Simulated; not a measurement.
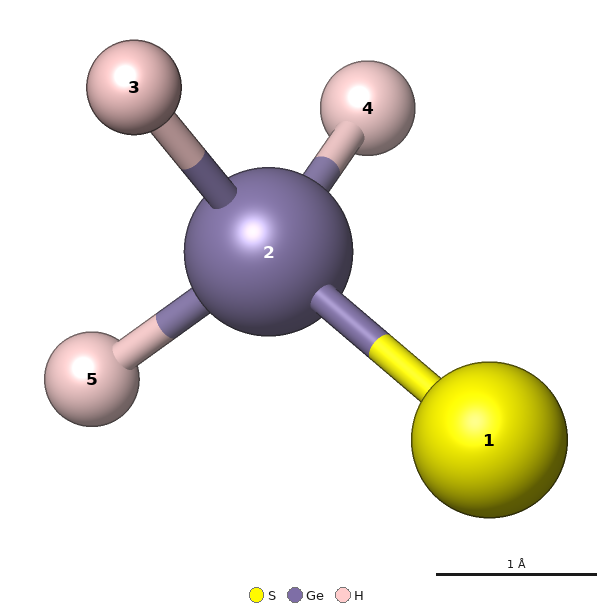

Numbered structure. State: charge −1, singlet. The geometry was computed by an optimisation with PBE0-D4/def2-TZVPD. No frequency run is at hand to confirm it as a minimum.

How are the neighbours of atom 2 arranged?

Ge2 has 4 neighbours (S1 at 2.14, H3 at 1.57, H4 at 1.57, H5 at 1.57 Å); the arrangement is tetrahedral.

Run time: the PBE0-D4/def2-TZVPD run behind this (5 atoms in its input) needed 32 s (wall time) on 2 threads of Intel Xeon at 2.5 GHz. The host was shared, and the program was a development build.
